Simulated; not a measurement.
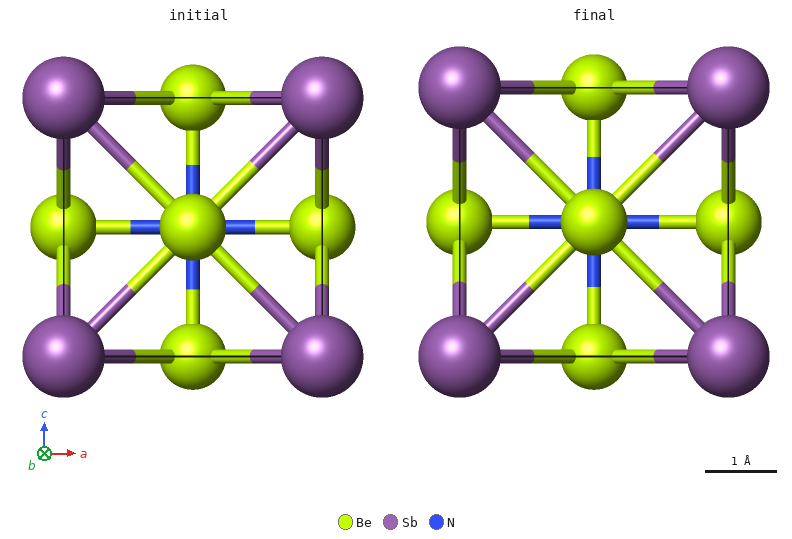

The structure of crystalline Be3SbN (a generated structure, set up in Pm-3m) (coarse preliminary run) before (left) and after (right) a relaxation, at one scale.

Style: ball-and-stick. Shown: the cell of the calculation, along the b axis.

Level of theory: DFT PBE, scalar-relativistic, plane waves, PAW.

The input:
```yaml
crystal:
  lattice:
    - [3.6423566906, 0.0, 0.0]
    - [0.0, 3.6423566906, 0.0]
    - [0.0, 0.0, 3.6423566906]
  atoms:
    - { symbol: Be, position: [0.0, 0.5, 0.5] }
    - { symbol: Be, position: [0.5, 0.5, 0.0] }
    - { symbol: Be, position: [0.5, 0.0, 0.5] }
    - { symbol: Sb, position: [0.0, 0.0, 0.0] }
    - { symbol: "N", position: [0.5, 0.5, 0.5] }
basis:
  ecutwfc: 420
kpoints:
  mp_grid: { grid: [6, 6, 6] }
hamiltonian:
  xc: pbe
scf:
  occupations: { method: gaussian, width: 0.1 }
output:
  forces: true
  stress: true
  eigenvalues: true
relax:
  adjacent_minimum: "off"
  f_tol: 0.05
  max_steps: 80
  cell: { stress_tol: 0.5 }
```

Q: What changed between the two?

A: The energy falls by 0.319 eV per cell of the calculation in 3 accepted moves (5 points after the start). All forces vanish by symmetry, so only the cell relaxes. The pressure goes from 18.71 to 0.04 GPa. At 2 points the geometry stayed and the basis and grid were re-selected for the new cell (energy shift of 11.8 meV per cell of the calculation at most each time). The atoms keep their places relative to the cell (all moves are under 0.005 Å). The drawn cell changes as follows: a = b = c 3.642 → 3.787 Å (+4.0 %); the volume changes by +12.4 %. Among the contacts that change: Be1–Sb4 2.576 → 2.678 Å, Be1–N5 1.821 → 1.894 Å. The space group stays Pm-3m (No. 221).

A run of the PBE cell relaxation behind this (5 atoms in its input) took 8.2 s (wall time) on one thread (processor not recorded). The program was a development build.
